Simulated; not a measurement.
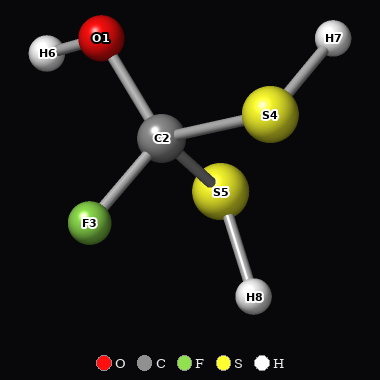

The system is CH₃FOS₂, SMILES OC(F)(S)S; the picture shows the reference structure. First axis: dihedral O1–C2–S5–H8. Second axis: dihedral O1–C2–S4–H7. Nothing is relaxed (all other coordinates rigid). Grid: 10 × 10 points. Points are written as (first, second). Energies are in kcal/mol, from the relaxed molecule at the same level. These are results of RKS r2SCAN-D4/def2-SVP, not measurements.

Its coordinates:

```csv
atom,x (Å),y (Å),z (Å)
O,0.3523,1.2331,0.7264
C,0.3217,0.0282,0.0933
F,1.3651,-0.7676,0.5050
S,0.6060,0.2553,-1.6988
S,-1.2660,-0.8188,0.5323
H,0.1604,1.0772,1.6673
H,-0.5369,0.9481,-1.8912
H,-0.9105,-2.0126,0.0098
```

Range: dihedral O1–C2–S5–H8 from −180 to 144°; dihedral O1–C2–S4–H7 from −180 to 144°.

What will the energy surface look like?

The lowest grid point is at (−180°, −72°), 0.29 kcal/mol from the relaxed molecule at the same level. Some other grid points that lie below all their computed neighbours, which need not make them true minima: (−180°, 72°) (0.42 kcal/mol higher); (72°, 36°) (1.5 kcal/mol higher); (72°, −180°) (1.5 kcal/mol higher). The highest grid point, (108°, −108°), lies 8.6 kcal/mol above the lowest.

| dihedral O1–C2–S4–H7 ↓, dihedral O1–C2–S5–H8 → | −180 | −144 | −108 | −72 | −36 | 0 | 36 | 72 | 108 | 144 |
| --- | --- | --- | --- | --- | --- | --- | --- | --- | --- | --- |
| 144 | 2.6 | 3.1 | 4.2 | 4.3 | 5.9 | 6.5 | 3.9 | 3.1 | 4.6 | 4.4 |
| 108 | 1.9 | 2.8 | 5.3 | 5.9 | 6.3 | 5.9 | 3.9 | 4.0 | 5.6 | 4.3 |
| 72 | 0.7 | 0.8 | 3.7 | 5.7 | 6.5 | 4.8 | 2.0 | 2.4 | 4.9 | 3.9 |
| 36 | 1.8 | 1.0 | 2.7 | 5.0 | 7.3 | 6.1 | 2.1 | 1.8 | 4.6 | 4.6 |
| 0 | 2.8 | 2.5 | 3.3 | 4.3 | 6.9 | 7.3 | 3.7 | 2.6 | 4.6 | 4.8 |
| −36 | 1.1 | 1.8 | 3.2 | 3.4 | 4.8 | 5.5 | 3.3 | 2.7 | 4.0 | 3.2 |
| −72 | 0.3 | 1.0 | 3.3 | 3.9 | 4.7 | 4.5 | 2.7 | 3.5 | 5.3 | 3.2 |
| −108 | 2.4 | 2.1 | 4.4 | 5.9 | 7.0 | 6.1 | 3.6 | 4.8 | 8.9 | 6.8 |
| −144 | 4.0 | 2.6 | 3.8 | 5.5 | 7.7 | 6.9 | 3.4 | 3.3 | 7.3 | 8.4 |
| −180 | 3.0 | 2.1 | 2.7 | 3.7 | 6.1 | 6.3 | 2.7 | 1.8 | 4.3 | 5.3 |

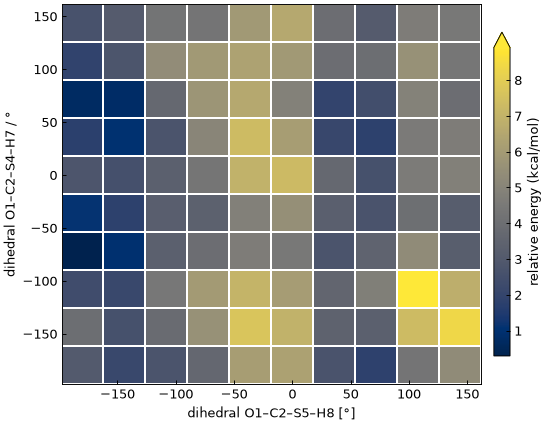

In the figure: one coloured cell a grid point, one colour for all values above the top of the scale.

Each point was launched as `dft run input.yaml --threads 1 --pin off --max-ram 2560MiB --backend cpu --events-out ev --progress --plain --runs-dir out`. Time for the 100 points that were run: 11 min on 1 thread of Arm Neoverse V2, with other jobs on the host.
